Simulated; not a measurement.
# Run report: LaBi, single-point calculation

System: LaBi (P6₃/mmc, 4 atoms in the cell).
Method: DFT r2SCAN, scalar-relativistic, plane waves, PAW, no spin polarisation.

The structure was built on a prototype by a generator; it need not be a known phase. Figures and captions count atoms from 1; the log counts them from 0 in places.

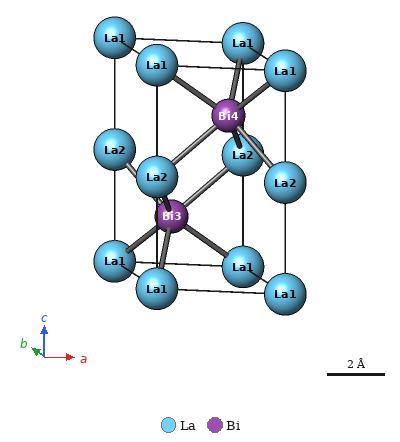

Figure 1. The structure (ball-and-stick view of the cell of the calculation, seen slightly off an axis; atoms are numbered from 1 in the order of the input). An atom can appear more than once, as a periodic image. Near neighbours in the periodic cell (some may lie outside the picture): La has 6 Bi at 3.37 Å; Bi has 6 La at 3.37 Å.

Results in brief:

```tsv
quantity	value
outcome	converged
space group (tolerance 0.01 Å)	P6₃/mmc (194)
electrons treated	52
free energy	−37356.1456 eV
Fermi energy	9.452 eV
gap on the k-point mesh	none (metallic)
pressure	−0.12 GPa
largest force (length of the vector)	under 0.001 eV/Å
hardware	2 threads of Arm Neoverse V1, 24 GiB of memory available, shared host
wall time	15 s (CPU time 30 s)
peak memory	0.86 GiB
```

Notes:

Spin–orbit coupling is left out, which matters for Bi.

Input file:
```yaml
crystal:
  lattice:
    - [4.654378585, 0.0, 0.0]
    - [-2.3271892925, 4.0308100935, 0.0]
    - [0.0, 0.0, 8.1576423884]
  atoms:
    - { symbol: La, position: [0.0, 0.0, 0.0] }
    - { symbol: La, position: [0.0, 0.0, 0.5] }
    - { symbol: Bi, position: [0.3333333333, 0.6666666667, 0.25] }
    - { symbol: Bi, position: [0.6666666667, 0.3333333333, 0.75] }
basis:
  ecutwfc: 500
  ecutrho_ratio: 4
kpoints:
  mp_grid: { grid: [8, 8, 4] }
hamiltonian:
  xc: r2scan
scf:
  occupations: { method: gaussian, width: 0.05 }
output:
  forces: true
  stress: true
  eigenvalues: true
  populations: true
  hubbard: { sites: [{ species: La, l: f }] }
  write_density: true
  write_potential: true
  elf: true
  volumetric_format: npy
```

Run as:
```bash
dft run input.yaml --threads 2 --pin off --max-ram 2662MiB --backend cpu --events-out ev --progress --plain --runs-dir out
```

The program's output:
```
La: projections on atomic orbitals take those of the free atom [Kr 4d10] 4f0 5s2 5p6 5d1 6s2, of charge +0.00 (hamiltonian.pseudopotentials.projection_atoms); the dataset's partial waves leave at most 1.9e-5 of an orbital's norm unspanned inside its sphere
Engine: dft, aarch64-unknown-linux-gnu
Pseudopotentials: kind: paw
Pseudopotential: La, paw, valence charge 11, recommended cutoff 500 eV (meta_gga), La.paw
Pseudopotential: Bi, paw, valence charge 15, recommended cutoff 500 eV (meta_gga), Bi.paw
Functional definition: r2SCAN
  parameter k0 = 0.174
  parameter k1 = 0.065
  parameter a1 = 4.9479
  exchange = r2scan_x(k0 = k0, k1 = k1, a1 = a1)
  correlation = r2scan_c
Crystal: 4 atoms, lattice volume = 153.045 Å³
Basis set: ecut = 500 eV, 3851 PW (Γ), exchange–correlation on 144×144×240 points (64 copies of the dense FFT grid, shifted against one another)
Bands: 32, of which v1, the nominal top of the filled ones, is band 26 counted from 1 (25 counted from 0)
Symmetry: 24 space group operations
Space group: P63/mmc (ITA 194), of the structure as read, at distance tolerance 5.3e-5 Å
k-points: 30 of 256
Non-local potential: La, projectors of the file, l = 0: 3, l = 1: 2, l = 2: 2, l = 3: 3
Non-local potential: Bi, projectors of the file, l = 0: 2, l = 1: 2, l = 2: 2, l = 3: 2
PAW form: soft (Blöchl's): semilocal exchange-correlation on the pseudo side does not see the compensation charge
PAW frozen core: La, regenerated for the run's functional (the file was generated under x = pbe(κ = 0.804, μ = 0.2195149727645171), c = pbe(β = 0.06672455060314922))
PAW frozen core: Bi, regenerated for the run's functional (the file was generated under x = pbe(κ = 0.804, μ = 0.2195149727645171), c = pbe(β = 0.06672455060314922))
PAW one-centre angular grid: La, 974 points (default); XC on 160 Gauss nodes
PAW one-centre angular grid: Bi, 590 points (default); XC on 160 Gauss nodes
Initial density: superposition of atomic densities (neutral atoms: chi_scale 0, normalization atom), corrected by the library's trained network
Initial wavefunctions: pseudopotential atomic-orbital guess
Functional: x = r2scan, c = r2scan; τ floored in thin density (d = 2e-4 eV/Å³)
SCF iter   1: F=—  HF=-37356.134212 eV  |F-HF|=—  |Δ(HF+E_count)|=         —  Δρ=8.59e-3  dr2=2.81e-1  dr2_τ=1.06e-2  ethr=1.77e-3  ⟨swp⟩=7.1  Hψ=4643  notcnv=0
preconditioner: auto → Resta (q_TF=auto, 2.279 Å⁻¹)  ε∞=5.4  [insulator: Δε(μ)=0.055 eV  Ē_g=5.746 eV  σ=0.050 eV  W_gap=0.52  n_scr=34 (ndim 8)  ℏωp=12.0 eV  f_vac=0.000  D(μ)=0.30/eV (n_scr^D=0)  ε∞_Penn≈5.4]
SCF iter   2: F=—  HF=-37356.152664 eV  |F-HF|=—  |Δ(HF+E_count)|=   1.85e-2  Δρ=3.75e-3  dr2=5.45e-2  dr2_τ=1.63e-3  ethr=5.41e-4  ⟨swp⟩=6.0  Hψ=2256  notcnv=0  defer=50
SCF iter   3: F=—  HF=-37356.144886 eV  |F-HF|=—  |Δ(HF+E_count)|=   7.78e-3  Δρ=9.52e-4  dr2=1.23e-3  dr2_τ=1.18e-4  ethr=1.05e-4  ⟨swp⟩=5.7  Hψ=2282  notcnv=0  defer=50
SCF iter   4: F=—  HF=-37356.145605 eV  |F-HF|=—  |Δ(HF+E_count)|=   7.19e-4  Δρ=3.63e-4  dr2=3.53e-4  dr2_τ=6.80e-6  ethr=2.36e-6  ⟨swp⟩=3.3  Hψ=2027  notcnv=0  defer=49
SCF iter   5: F=—  HF=-37356.145657 eV  |F-HF|=—  |Δ(HF+E_count)|=   5.17e-5  Δρ=5.40e-5  dr2=6.52e-6  dr2_τ=1.25e-7  ethr=6.79e-7  ⟨swp⟩=2.6  Hψ=1707  notcnv=0  defer=49
SCF iter   6: F=—  HF=-37356.145574 eV  |F-HF|=—  |Δ(HF+E_count)|=   8.34e-5  Δρ=1.55e-5  dr2=6.05e-7  dr2_τ=8.15e-9  ethr=1.25e-8  ⟨swp⟩=2.5  Hψ=1773  notcnv=0  defer=49
SCF iter   7: F=-37356.145574 eV  HF=-37356.145574 eV  |F-HF|=2.46e-8  |Δ(HF+E_count)|=   1.16e-7  Δρ=4.18e-6  dr2=3.11e-8  dr2_τ=5.88e-10  ethr=1.92e-10  ⟨swp⟩=22.9  Hψ=10451  notcnv=0
SCF 1 converged in 7 iterations: F = -37356.145574 eV  dr2 = 3.11e-8
  Residual-converged pass: ⟨swp⟩=1.1  Hψ=1083  notcnv=0  max |occ|·‖R‖ = 7.1e-9 eV (tolerance 1.0e-8 eV)  dr2=3.11e-8  dr2_τ=5.88e-10  dr2_onsite=1.83e-9  max |Δocc| = 7.7e-14
  greatest PAW one-centre occupation: 0.984 electrons in one spin orbital (limit 2), on the Bi atom at site 3 (counted from 0), in its partial waves of l = 2
SCF converged after 7 iterations
Free energy (F): -37356.145574 eV
Harris-Foulkes:  -37356.145574 eV  (|F-HF|=2.46e-8)
Internal energy: -37356.145212 eV  (E = F + TS)
E sigma→0 (E₀):  -37356.145393 eV
Entropy (-TS):   -0.000362 eV (-0.090 meV/atom)
Fermi energy:    9.452263 eV
--- Per-component energies (eV) ---
  E_band       = -364.348718
  E_kinetic    = 986.039860
  E_local      = -4061.207056  (includes V_loc(G=0)·N_el)
  E_nonlocal   = 1306.092351
  E_hartree    = 1358.600389
  E_xc         = -542.959083
  E_vxc        = -629.068610  (∫ρ·V_xc dr)
  E_paw        = -32255.708616  (= ΣΔE_a)
  E_vpaw       = -720.944942  (= ΣTr[D̂ρ^β])
  E_aug_tail   = -0.000554  (compensation charges beyond the density's cutoff)
  E_vtau       = 37.538948  (kinetic-family band-sum trace: ∫τ·v_τ [+ j·A + Jᵃ·Aᵃ] dr)
  E_ewald      = -4148.890620
  E_core_change = 1.888119  (= ΣΔE_core)
  E_smearing   = -0.000362  (= −TS)
  E_closure    = 0.000000  (closes the sum)
  Σ components = -37356.145574   (vs F -37356.145574, Δ=0.00e0)
--- Forces (eV/Å), atoms counted from 1 ---
  atom   1  La     0.00000000    -0.00000000    -0.00000000
  atom   2  La     0.00000000     0.00000000     0.00000000
  atom   3  Bi     0.00000000    -0.00000000    -0.00000000
  atom   4  Bi     0.00000000     0.00000000     0.00000000
  max |Σ_I F_I| component: 5.55e-17 eV/Å
--- Stress (GPa, compression-positive) ---
       -0.071047       0.000000      -0.000000
       -0.000000      -0.071047       0.000000
       -0.000000       0.000000      -0.220588
  P = ⅓ Tr σ = -0.1209 GPa (-1.209 kbar)
--- Band table (eV; the first three rows and the last of 30) ---
  k-point 0: bands = ["-24.8635", "-24.8367", "-12.9001", "-12.9001", "-12.8962", "-12.8962", "-12.8728", "-12.8728", "-12.8685", "-12.8668", "-12.8655", "-12.8655", "-8.4072", "-8.0479", "-8.0479", "-8.0005", "-8.0005", "-7.9451", "-1.3593", "-0.5164", "6.0738", "7.8655", "7.8655", "9.2612", "9.4034", "9.5828", "9.5828", "10.9199", "10.9199", "10.9771", "10.9771", "11.1189"]
  k-point 1: bands = ["-24.8596", "-24.8407", "-12.8999", "-12.8999", "-12.8973", "-12.8973", "-12.8713", "-12.8713", "-12.8683", "-12.8671", "-12.8662", "-12.8662", "-8.3439", "-8.0410", "-8.0410", "-8.0177", "-8.0075", "-8.0075", "-1.2422", "-0.6492", "6.3925", "8.0290", "8.0290", "8.3643", "9.1508", "9.1508", "9.9640", "11.0088", "11.0088", "11.0846", "11.1564", "11.1564"]
  k-point 2: bands = ["-24.8502", "-24.8502", "-12.8990", "-12.8990", "-12.8990", "-12.8990", "-12.8684", "-12.8684", "-12.8684", "-12.8684", "-12.8677", "-12.8677", "-8.1854", "-8.1854", "-8.0243", "-8.0243", "-8.0243", "-8.0243", "-0.9533", "-0.9533", "7.2423", "7.2423", "8.4934", "8.4934", "8.4934", "8.4934", "10.6527", "10.6527", "11.1665", "11.1665", "11.1665", "11.1665"]
  k-point 29: bands = ["-24.8401", "-24.8401", "-12.9054", "-12.9054", "-12.8991", "-12.8991", "-12.8635", "-12.8635", "-12.8607", "-12.8607", "-12.8590", "-12.8590", "-8.1957", "-8.1957", "-8.1328", "-8.1328", "-8.0837", "-8.0837", "-0.6746", "-0.6746", "7.0663", "7.0663", "7.5869", "7.5869", "7.9677", "7.9677", "10.7634", "10.7634", "11.1417", "11.1417", "11.2789", "11.2789"]
--- Löwdin populations: 4 sites ---
  site symbol       q [e]
     0     La     10.4239
     1     La     10.4239
     2     Bi     15.5447
     3     Bi     15.5447
  spilling = 0.001208 (of n_electrons = 52.000000)
--- Occupation matrices: 2 shells (Löwdin-built; ε = 2.00e-2, provisional) ---
  La0 f_4F: site group D3d (-3m)
  La0 f_4F -      Tr n = 0.0844  λ = 0.001 0.008 0.008 0.008 0.015 0.022 0.022  [7× z3 0.14 (T1u 0.43) Eu(0.57)]
  La1 f_4F: site group D3d (-3m)
  La1 f_4F -      Tr n = 0.0844  λ = 0.001 0.008 0.008 0.008 0.015 0.022 0.022  [7× z3 0.14 (T1u 0.43) Eu(0.57)]
  Tr n, λ and their labels are of the run-group-symmetrised matrices; stabiliser: 48 of 48 elements of G0×{1,Θ} (closed), max defect 8.2e-17 at τ = 4.2e-3
```

File populations.tsv:
```
# site	symbol	l	j	q
# orbitals = lowdin
# n_electrons = 52.000000
# spilling = 0.001208
# projection_atom_La: [Kr 4d10] 4f0 5s2 5p6 5d1 6s2
0	La	0_5S	-	1.962155
0	La	0_6S	-	0.452530
0	La	1_5P	-	5.977578
0	La	2_5D	-	1.862923
0	La	3_4F	-	0.168704
1	La	0_5S	-	1.962155
1	La	0_6S	-	0.452530
1	La	1_5P	-	5.977578
1	La	2_5D	-	1.862923
1	La	3_4F	-	0.168704
2	Bi	0_6S	-	1.680003
2	Bi	1_6P	-	3.876221
2	Bi	2_5D	-	9.988483
3	Bi	0_6S	-	1.680003
3	Bi	1_6P	-	3.876221
3	Bi	2_5D	-	9.988483
```

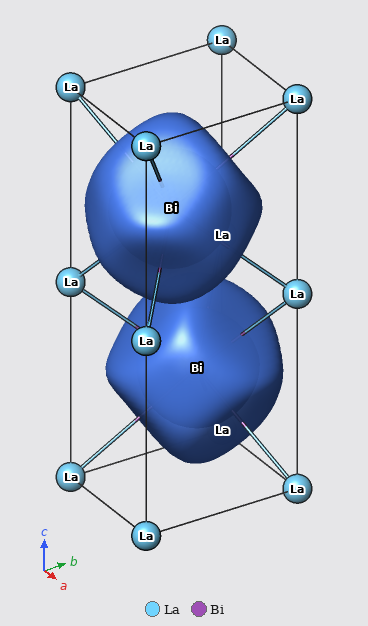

Figure 2. Isosurface of the electron localisation function at 0.5 (blue), seen slightly off an axis. Only the valence region is drawn (cores and ρ < 0.01 e/Å³ removed). Sticks mark near contacts. The outline is the cell set on symmetry axes. Profiles from the grid: La–Bi (3.37 Å): the ELF peaks at about 0.55 in the valence shell of Bi, 1.4 Å from its nucleus, and drops to about 0.20 between the two atoms; no shared electron pair. In a PAW calculation such maps are meaningful between the atoms, not at the nuclei.

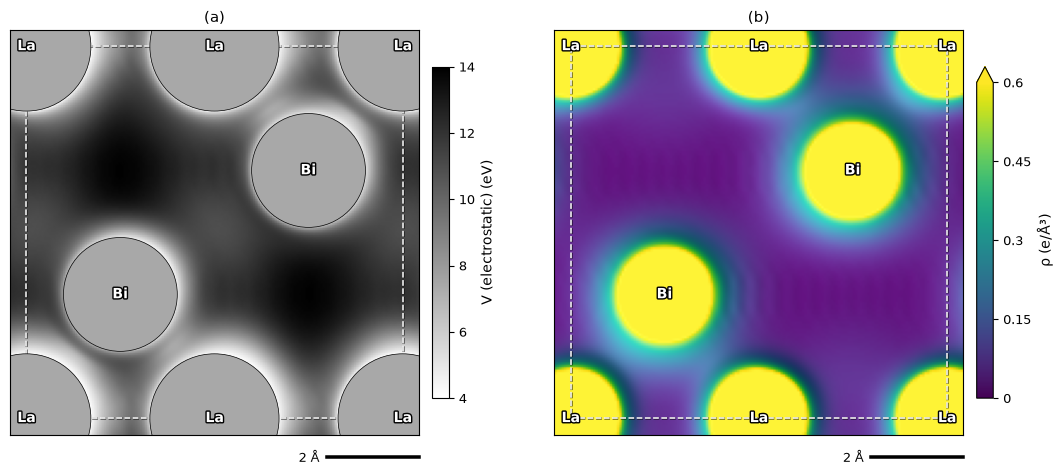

Figure 3. (a) electrostatic potential (local pseudopotential plus Hartree) felt by an electron; (b) valence pseudo-density on the (110) plane of the conventional cell. Grey discs, where drawn, cover atomic cores. Atoms in the plane: La and Bi. La–Bi (3.37 Å): ρ is about 0.18 e/Å³ halfway. Away from the nuclei the density in this plane falls to 0.02 e/Å³ at its lowest. Outside the cores the potential energy rises away from the atoms and is highest about 2.7 Å from the nearest atoms; outside the discs it spans about 9 eV, and its zero is arbitrary.

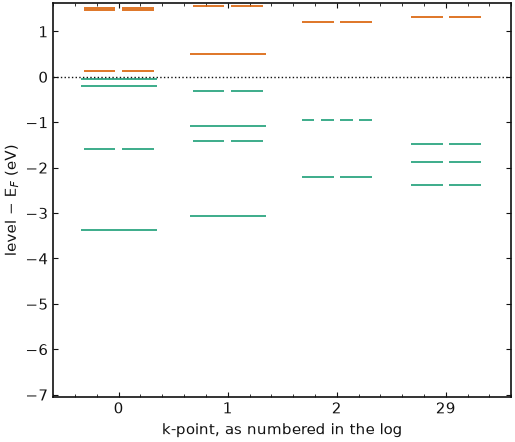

Figure 4. Kohn–Sham levels near the Fermi level (dotted) at the few k-points that the log prints; levels within 0.02 eV of each other stand side by side. The system is metallic on the full mesh.
